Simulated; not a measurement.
**Run report: Zn, single-point calculation**

Zn (slab, 2 atoms in the cell), computed with DFT, PBE, plane waves, PAW, no spin polarisation.

Figures and captions count atoms from 1; the log counts them from 0 in places.

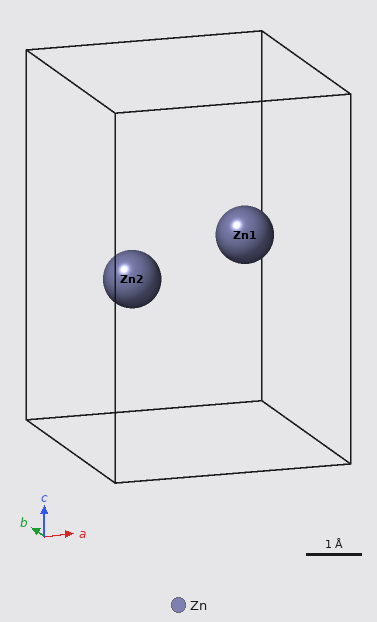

**Figure 1.** The input geometry (ball-and-stick view of the cell of the calculation, with the vacuum cut short, seen slightly off an axis; atoms are numbered from 1 in the order of the input). An atom can appear more than once, as a periodic image. Near neighbours in the periodic cell (some may lie outside the picture): Zn has 2 Zn at 2.97 Å.

**Input file**
```yaml
crystal:
  lattice:
    - [4.5653618263, 0.0, 0.0]
    - [0.0, 5.0929170559, 0.0]
    - [0.0, 0.0, 22.0]
  atoms:
    - { symbol: Zn, position: [0.833333333, 0.75, 0.5] }
    - { symbol: Zn, position: [0.166666667, 0.25, 0.5] }
kpoints:
  mp_grid: { grid: [8, 7, 1] }
scf:
  occupations: { method: tetrahedron }
  lower_state_search: full
  eigensolver: { kind: davidson }
hamiltonian:
  xc: pbe
  pseudopotentials: { kind: paw }
output:
  forces: true
  stress: true
  eigenvalues: true
efield:
  axis: 3
  amplitude: 0
  dipole_correction: true
basis:
  precision: f64
```

Run on 1 thread of Intel Xeon @ 2.50GHz (Skylake/Cascade Lake), 32 GiB of memory available, shared host.

Run as:
```bash
dft run input.yaml --threads 1 --pin off --max-ram 3584MiB --backend cpu --events-out ev --progress --plain --runs-dir out
```

**Log**
```
Warning: output.forces, output.stress, relax.cell or npt_langevin: where a Kohn–Sham band that disperses or a degenerate level is filled in part under the method tetrahedron, the forces or the stress that this run publishes need not agree with its energy (scf.occupations.method in the input reference, under Limitations); prefer a smearing scheme for the forces or the stress
the run goes by scf.lower_state_search full: where its kind and settings allow, a search for a lower-energy state can add stability tests and further SCF calculations, which can take many times as long as the SCF (see the manual's entry of the key); standard usually adds fewer, off none
Engine: dft, x86_64-unknown-linux-gnu
Pseudopotentials: kind: paw
Pseudopotential: Zn, paw, valence charge 12, recommended cutoff 420 eV (normal), Zn.paw
Functional definition: PBE
  parameter kappa = 0.804
  parameter beta = 0.06672455060314922
  exchange = pbe_x(kappa = kappa, mu = beta*pi^2/3)
  correlation = pbe_c(beta = beta)
davidson cushion auto → on  (no smearing: the cushion is to keep the highest requested band from converging to the state above it; pin scf.eigensolver.cushion to override)
Crystal: 2 atoms, lattice volume = 511.522 Å³
Basis set: ecut = 420 eV, 10087 PW (Γ), exchange–correlation on 64×72×300 points (8 copies of the dense FFT grid, shifted against one another)
Bands: 16, of which v1, the nominal top of the filled ones, is band 12 counted from 1 (11 counted from 0)
Symmetry: 4 space group operations
k-points: 20 of 56
Non-local potential: Zn, projectors of the file, l = 0: 2, l = 1: 2, l = 2: 3, l = 3: 1
PAW form: soft (Blöchl's): semilocal exchange-correlation on the pseudo side does not see the compensation charge
PAW one-centre angular grid: Zn, 590 points (default); XC on 64 Gauss nodes
Initial density: superposition of atomic densities (neutral atoms: chi_scale 0, normalization atom), corrected by the library's trained network
Initial wavefunctions: pseudopotential atomic-orbital guess
Functional: x = pbe(κ = 0.804, μ = 0.2195149727645171), c = pbe(β = 0.06672455060314922)
SCF iter   1: F=—  HF=-6636.149708 eV  |F-HF|=—  |Δ(HF+E_count)|=         —  Δρ=7.76e-4  dr2=6.21e-3  ethr=1.77e-3  p=0.000 e·Å  D=1.14e-14 V/Å  ΔV_dip=-0.00 eV  dr2_dipole=1.71e-10  V_vac-E_F(+/−)=3.28/3.28 eV  ⟨swp⟩=14.0  Hψ=1719  notcnv=6
efield: sawtooth ramp at fractional position 0.9500 (placed from the atoms, in the widest stretch of the axis that holds none; the zero of the levels goes with the place), width 0.1000; the density the first Hamiltonian is built on has a dipole p = 0.000 e·Å; the dipole correction subtracts the counter field D = 1.14e-14 V/Å, which shifts the + side's vacuum level by -0.00 eV against the − side's; the planar-averaged density in the ramp window peaks in size at 4.0e-6 e/Å³
preconditioner: auto → Resta (q_TF=auto, 1.639 Å⁻¹)  ε∞=1.9  [insulator: Δε(μ)=0.057 eV  Ē_g=8.479 eV  n_scr=38 (ndim 8)  ℏωp=8.0 eV  f_vac=0.795  ε∞_Penn≈1.9  vacuum switching on, ρ_ref=5.2e-3 e/Å³]
SCF iter   2: F=—  HF=-6636.150636 eV  |F-HF|=—  |Δ(HF+E_count)|=   9.27e-4  Δρ=5.60e-4  dr2=1.72e-3  ethr=2.59e-5  p=-0.000 e·Å  D=-2.73e-6 V/Å  ΔV_dip=0.00 eV  dr2_dipole=4.53e-10  V_vac-E_F(+/−)=3.25/3.25 eV  ⟨swp⟩=5.6  Hψ=1042  notcnv=0  defer=20  κ⁻¹=1.0e0(r=1)
SCF iter   3: F=—  HF=-6636.151328 eV  |F-HF|=—  |Δ(HF+E_count)|=   6.93e-4  Δρ=1.98e-4  dr2=3.45e-4  ethr=7.17e-6  p=0.000 e·Å  D=4.62e-6 V/Å  ΔV_dip=-0.00 eV  dr2_dipole=4.69e-10  V_vac-E_F(+/−)=3.25/3.25 eV  ⟨swp⟩=4.8  Hψ=1085  notcnv=0  defer=9  κ⁻¹=3.9e-1(r=2)
SCF iter   4: F=—  HF=-6636.151432 eV  |F-HF|=—  |Δ(HF+E_count)|=   1.03e-4  Δρ=9.94e-5  dr2=3.73e-5  ethr=1.44e-6  p=0.000 e·Å  D=6.24e-7 V/Å  ΔV_dip=-0.00 eV  dr2_dipole=1.96e-11  V_vac-E_F(+/−)=3.24/3.24 eV  ⟨swp⟩=5.5  Hψ=1355  notcnv=0  defer=16  κ⁻¹=1.7e-2(r=3)
SCF iter   5: F=—  HF=-6636.151441 eV  |F-HF|=—  |Δ(HF+E_count)|=   9.67e-6  Δρ=4.43e-5  dr2=7.62e-6  ethr=1.55e-7  p=-0.000 e·Å  D=-1.72e-6 V/Å  ΔV_dip=0.00 eV  dr2_dipole=6.26e-11  V_vac-E_F(+/−)=3.24/3.24 eV  ⟨swp⟩=4.2  Hψ=877  notcnv=0  defer=12  κ⁻¹=4.1e-4(r=4)
SCF iter   6: F=—  HF=-6636.151443 eV  |F-HF|=—  |Δ(HF+E_count)|=   1.99e-6  Δρ=1.67e-5  dr2=7.90e-7  ethr=3.17e-8  p=0.000 e·Å  D=1.55e-6 V/Å  ΔV_dip=-0.00 eV  dr2_dipole=5.87e-11  V_vac-E_F(+/−)=3.24/3.24 eV  ⟨swp⟩=4.8  Hψ=1301  notcnv=0  defer=11  κ⁻¹=1.1e-5(r=5)
SCF iter   7: F=—  HF=-6636.151443 eV  |F-HF|=—  |Δ(HF+E_count)|=   1.01e-8  Δρ=1.15e-5  dr2=3.74e-7  ethr=3.29e-9  p=0.000 e·Å  D=2.05e-7 V/Å  ΔV_dip=-0.00 eV  dr2_dipole=1.48e-12  V_vac-E_F(+/−)=3.24/3.24 eV  ⟨swp⟩=4.0  Hψ=812  notcnv=0  defer=15  κ⁻¹=2.2e-6(r=6)
iter 8 solved again at ethr=6.94e-11 eV; its pass at ethr=1.56e-9 eV (dr2=1.67e-8 eV) is discarded
SCF iter   8: F=-6636.151443 eV  HF=-6636.151443 eV  |F-HF|=1.09e-8  |Δ(HF+E_count)|=  1.36e-10  Δρ=2.41e-6  dr2=1.69e-8  ethr=6.94e-11  p=0.000 e·Å  D=2.16e-7 V/Å  ΔV_dip=-0.00 eV  dr2_dipole=3.85e-13  V_vac-E_F(+/−)=3.24/3.24 eV  ⟨swp⟩=3.6  Hψ=2028  notcnv=0  defer=10
SCF 1 converged in 8 iterations: F = -6636.151443 eV  dr2 = 1.69e-8
  Residual-converged pass: ⟨swp⟩=2.1  Hψ=517  notcnv=0  max |occ|·‖R‖ = 6.5e-6 eV (tolerance 6.7e-6 eV)  dr2=1.71e-8  dr2_onsite=8.82e-9  max |Δocc| = 0.0e0
  greatest PAW one-centre occupation: 0.985 electrons in one spin orbital (limit 2), on the Zn atom at site 0 (counted from 0), in its partial waves of l = 2
```

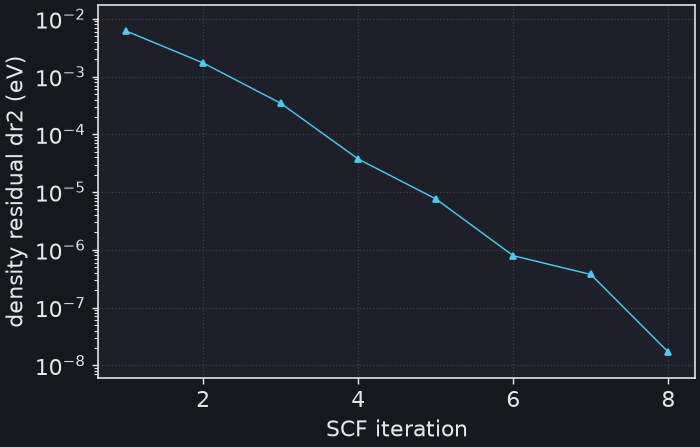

**Figure 2.** Convergence of the self-consistent field: density residual dr2 against the SCF iteration. The residual falls at every step.

```
nothing was settled outside the run's symmetry: nothing can read such an SCF under this deck's method. The result stands under that symmetry, and whether a lower state lies outside it is not known beyond what `following` tells
WARN: this state was not checked for a lower one beside it: the run's test of it (scf.lower_state_search) did not read this close as a whole: no probe does on that ground (fill_not_monotonic)
SCF converged after 8 iterations
Free energy (F): -6636.151443 eV
Harris-Foulkes:  -6636.151443 eV  (|F-HF|=1.09e-8)
Internal energy: -6636.151443 eV  (E = F + TS)
E sigma→0 (E₀):  -6636.151443 eV
Fermi energy:    -2.358390 eV
Dipole field:    D = -0.000000 V/Å  (p = -0.000001 e·Å, saw-weighted, corrected)
Work function:   Φ+ = 3.2447 eV   Φ− = 3.2447 eV
Levels:          The Fermi level and band energies are counted from a zero that moves with the ramp; work functions are not
--- Per-component energies (eV) ---
  E_band       = -207.370288
  E_kinetic    = 257.684957
  E_local      = -11126.889423  (includes V_loc(G=0)·N_el)
  E_nonlocal   = 1224.497016
  E_hartree    = 5161.096488
  E_xc         = -270.255146
  E_vxc        = -97.488254  (∫ρ·V_xc dr)
  E_paw        = -3651.699953  (= ΣΔE_a)
  E_vpaw       = -787.377282  (= ΣTr[D̂ρ^β])
  E_aug_tail   = -0.000719  (compensation charges beyond the density's cutoff)
  E_efield     = 0.000000  (sawtooth field / dipole correction)
  E_vefield    = 0.000000  (∫n·V_field dr)
  E_ewald      = 1769.415337
  E_smearing   = -0.000000  (= −TS)
  E_closure    = 0.000000  (closes the sum)
  Σ components = -6636.151443   (vs F -6636.151443, Δ=0.00e0)
--- Forces (eV/Å), atoms counted from 1 ---
  atom   1  Zn     0.02411439     0.00000000     0.00000014
  atom   2  Zn    -0.02411439     0.00000000     0.00000014
  max |Σ_I F_I| component: 2.80e-7 eV/Å
--- Stress (GPa, compression-positive) ---
       -0.169603       0.000000       0.000000
        0.000000      -0.105658       0.000000
        0.000000       0.000000      -0.000016
  P = ⅓ Tr σ = -0.0918 GPa (-0.918 kbar)
--- Band table (eV; the first three rows and the last of 20) ---
  k-point 0: bands = ["-9.4558", "-9.4456", "-9.3963", "-9.3905", "-9.3370", "-9.2877", "-9.2448", "-9.2432", "-9.2251", "-9.1656", "-7.1742", "-2.3584", "-1.8803", "-1.1723", "0.4620", "0.7722"]
  k-point 1: bands = ["-9.4636", "-9.4500", "-9.3936", "-9.3615", "-9.3395", "-9.2853", "-9.2719", "-9.2418", "-9.2297", "-9.1480", "-7.0653", "-3.2160", "-1.7588", "-0.3832", "0.5736", "0.8758"]
  k-point 2: bands = ["-9.4764", "-9.4413", "-9.3856", "-9.3471", "-9.3298", "-9.3136", "-9.2784", "-9.2412", "-9.2227", "-9.1343", "-6.7328", "-4.3694", "-1.3977", "0.5108", "0.8894", "0.9777"]
  k-point 19: bands = ["-9.4786", "-9.4758", "-9.3894", "-9.3762", "-9.3079", "-9.2990", "-9.2592", "-9.2432", "-9.1765", "-9.1612", "-5.3407", "-4.7087", "-2.2977", "-1.6616", "0.1756", "0.6494"]
```

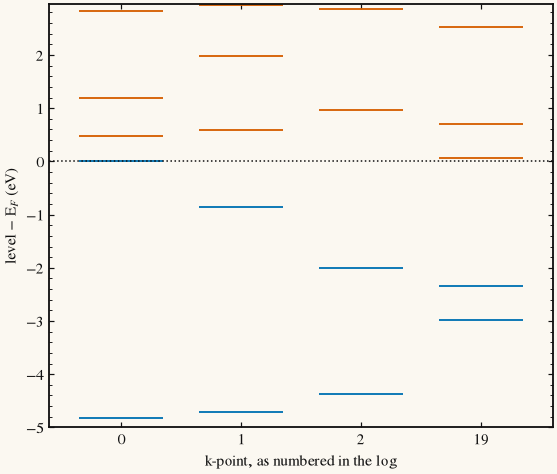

**Figure 3.** Kohn–Sham levels near the Fermi level (dotted) at the few k-points that the log prints; levels within 0.02 eV of each other stand side by side. Among these points the highest filled and lowest empty levels are 0.06 eV apart, which is the gap on the mesh.

**Summary**

```tsv
quantity	value
outcome	converged
electrons treated	24
free energy	−6636.1514 eV
Fermi energy	−2.358 eV
gap on the k-point mesh	0.06 eV
largest force (length of the vector)	0.024 eV/Å
wall time	20 s
peak memory	0.56 GiB
```

**Notes**

Settings chosen away from the usual ones: scf.occupations.width = null, scf.occupations.method = "tetrahedron", scf.lower_state_search = "full", scf.eigensolver.kind = "davidson", basis.precision = "f64". The program warns: the state was not tested for a lower one.
